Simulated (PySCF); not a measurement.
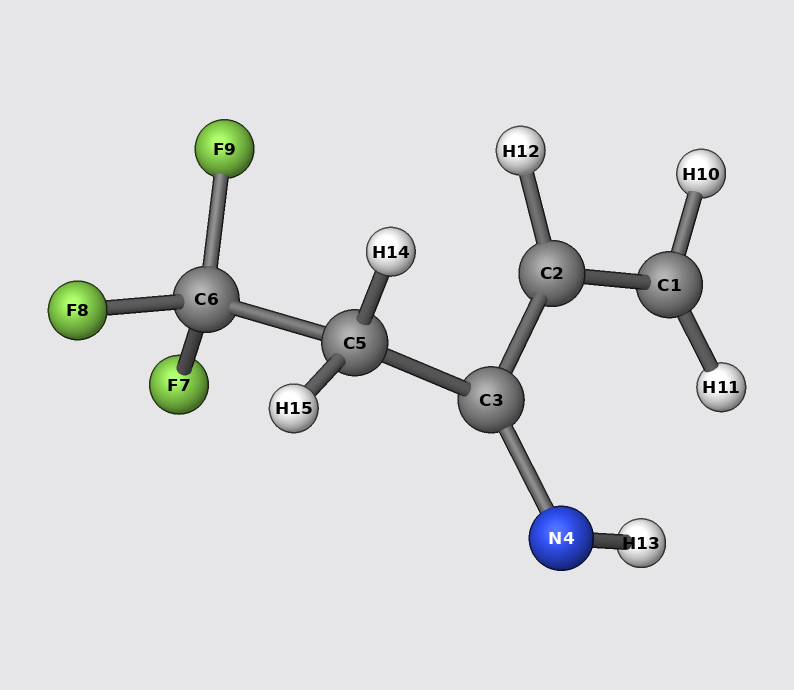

The questions are on isotropic NMR shieldings of the H atoms. Geometry: a frame of a GFN2-xTB molecular-dynamics simulation, not a minimum. Level of theory: GIAO PBE0/pcSseg-1 NMR shielding, non-relativistic, gas phase (PySCF 2.14.0).

Which H atom is the most shielded (lowest chemical shift)?

H15 (29.24 ppm).

Which H atom is the least shielded (highest chemical shift)?

H13 (20.07 ppm).

How wide is the range of H shifts?

9.17 ppm.

List the isotropic NMR shieldings of the H atoms.

```tsv
atom	σ (ppm)
H10	26.14
H11	25.65
H12	24.79
H13	20.07
H14	28.70
H15	29.24
```

The PBE0/pcSseg-1 NMR shielding run behind this (15 atoms in its input) took 67 s on one thread (processor not recorded).
